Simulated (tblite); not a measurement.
Frequency calculation, with input and output: C4H7F2O

The run: frequency calculation of C4H7F2O, multiplicity 2. Method and program: GFN2-xTB harmonic vibrations, gas phase (tblite 0.8.0).

It belongs to a series of runs on one base structure; here: H removed from sp3 C.

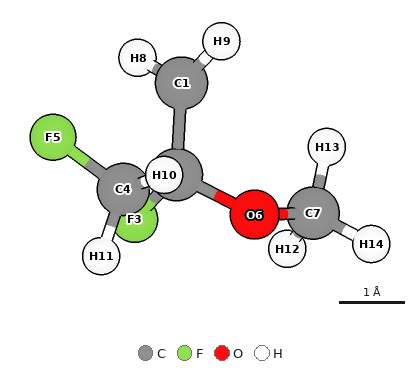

**Figure 1.** The structure (ball-and-stick view, seen at a tilt; atoms are numbered from 1 in the order of the input).

**Input file**
```
{"job": {"kind": "ir", "xc": "GFN2-xTB", "basis": "xTB"}, "charge": 0, "multiplicity": 2}
C     -0.630216     1.134828     0.671711
C     -0.291835     0.076507    -0.295022
F      0.052669     0.670761    -1.511161
C     -1.491847    -0.873202    -0.576897
F     -2.667047    -0.188939    -0.651574
O      0.736562    -0.773739     0.085736
C      1.975508    -0.124264     0.333608
H     -0.922500     2.100331     0.313422
H     -0.745054     0.873310     1.703882
H     -1.566339    -1.593688     0.240632
H     -1.330312    -1.375823    -1.534253
H      2.355200     0.348514    -0.575443
H      1.867590     0.631756     1.116951
H      2.656944    -0.906824     0.656243
```

The first line tells a small driver script what to run in tblite; the rest is the geometry in Å.

Launched with:
```bash
OMP_NUM_THREADS=1 python <driver script> task.json out
```

**The program's output**
```
mode    cm-1     km/mol
  1      63.6      4.37
  2     103.5      5.55
  3     150.3      3.07
  4     155.6      4.33
  5     181.7      6.00
  6     263.5      4.01
  7     315.5      9.04
  8     377.0      2.08
  9     410.2      0.27
 10     454.2     16.62
 11     507.1     23.82
 12     626.5     48.24
 13     778.0     56.69
 14     853.6     38.56
 15     908.3      5.66
 16     987.8     22.51
 17    1054.6     54.19
 18    1068.6     32.93
 19    1087.7    157.19
 20    1124.9      1.15
 21    1143.6     72.41
 22    1168.4     23.97
 23    1200.7     38.36
 24    1290.0     10.58
 25    1341.9     12.01
 26    1386.5      1.20
 27    1411.9      2.50
 28    1451.3      6.19
 29    1474.9      5.67
 30    2942.7     29.34
 31    2967.5     20.44
 32    2971.0      9.52
 33    2984.2     13.41
 34    3043.4      9.50
 35    3152.6      1.20
 36    3213.2      4.15
```

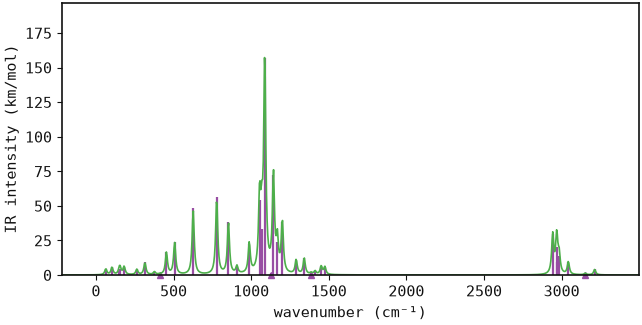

**Figure 2.** Harmonic infrared spectrum, unscaled: sticks (degenerate modes added up, dark ones marked on the axis) with a Lorentzian envelope of 16 cm⁻¹ full width, scaled to the tallest stick. 36 modes from 64 to 3213 cm⁻¹, none imaginary. The strongest line is at 1088 cm⁻¹ (157 km/mol).

**Summary**

```tsv
quantity	value
outcome	converged
total energy	−695.8958 eV
zero-point energy	63.7820 kcal/mol
hardware	1 CPU thread, shared host
peak memory	0.18 GiB
```

Time and hardware: the GFN2-xTB harmonic vibrations run behind this (14 atoms in its input) took 0.31 s on one thread of Arm Neoverse V1. The machine was shared with other jobs.
